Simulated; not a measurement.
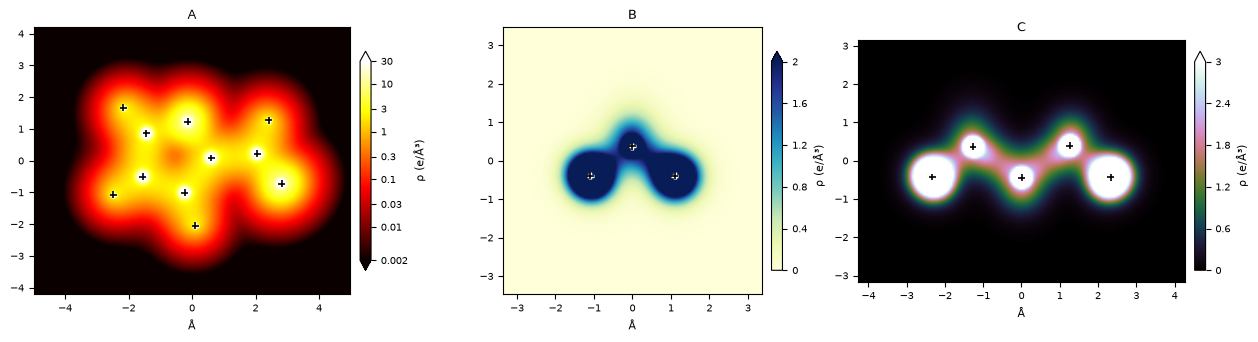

The total electron density of 3 systems, each on a plane through atoms (crosses mark nuclei in the plane).

Level of theory: isolated molecule in a Gaussian basis; Kohn-Sham density functional theory, functional PBE0.

System 1: C$_{5}$H$_{4}$O$_{2}$ (SMILES O=Cc1ccco1), the molecular plane. Geometry: B3LYP/def2-SVP.

```yaml
atoms:
  - { symbol: C, position_ang: [-1.7547, 0.0432, 3.0521] }
  - { symbol: C, position_ang: [-0.9250, -0.0097, 1.8514] }
  - { symbol: C, position_ang: [0.1849, -0.7543, 1.5199] }
  - { symbol: C, position_ang: [0.5507, -0.3602, 0.2015] }
  - { symbol: C, position_ang: [-0.3627, 0.5945, -0.1722] }
  - { symbol: O, position_ang: [-1.5630, -0.6367, 4.0369] }
  - { symbol: O, position_ang: [-1.2546, 0.8135, 0.8115] }
  - { symbol: H, position_ang: [-2.5981, 0.7772, 2.9870] }
  - { symbol: H, position_ang: [0.6624, -1.4902, 2.1629] }
  - { symbol: H, position_ang: [1.3800, -0.7305, -0.3975] }
  - { symbol: H, position_ang: [-0.4915, 1.1808, -1.0791] }
```

System 2: CF$_{2}$O (SMILES O=C(F)F) (triplet), the plane of atoms F3, C1 and O4. Geometry: r2SCAN-D4/def2-TZVP.

```yaml
atoms:
  - { symbol: C, position_ang: [-2.1060, 1.2075, 0.4210] }
  - { symbol: F, position_ang: [-1.8645, 1.4003, 1.7197] }
  - { symbol: F, position_ang: [-1.0352, 1.4616, -0.3346] }
  - { symbol: O, position_ang: [-3.1317, 1.9864, 0.0302] }
```

System 3: C$_{3}$H$_{3}$F$_{5}$ (SMILES FC(F)CC(F)(F)F), the plane of atoms C1, C2 and C3. Geometry: PBE0-D3(BJ)/def2-SVP.

```csv
atom,x (Å),y (Å),z (Å)
C,0.3732,0.8316,0.5567
C,0.2082,-0.1104,-0.6132
C,1.4382,-0.2402,-1.4755
F,0.5258,2.0981,0.1226
F,-0.7427,0.7806,1.3143
F,1.2575,-1.1718,-2.4129
F,2.5002,-0.6041,-0.7432
F,1.7479,0.8992,-2.0894
H,1.2401,0.5754,1.1898
H,-0.6279,0.2387,-1.2358
H,-0.0394,-1.1095,-0.2289
```

### Which map belongs to which system?

Panel A is system 1, C$_{5}$H$_{4}$O$_{2}$: the plane holds C, O and H. C–O (1.21 Å): ρ at the midpoint is about 3.3 e/Å³. Panel B is system 2, CF$_{2}$O: the plane holds C, F and O. C–F (1.33 Å): the density is about 2.4 e/Å³ at the midpoint. Panel C is system 3, C$_{3}$H$_{3}$F$_{5}$: the plane holds C and F. C–F (1.35 Å): the density is about 2.3 e/Å³ at the midpoint, with its minimum of 1.8 e/Å³ about 0.5 Å from C.

Time and hardware: 3 timed runs behind this (inputs of 4 to 11 atoms) took 5.1 to 11 s of wall time each, on 2 threads of Arm Neoverse V1 or Arm Neoverse V2. Launch command: `dft run input.yaml --threads 2 --pin off --max-ram 4350MiB --events-out events.jsonl --progress --plain --runs-dir runs`. The hosts were shared with other jobs. The program was a development build.
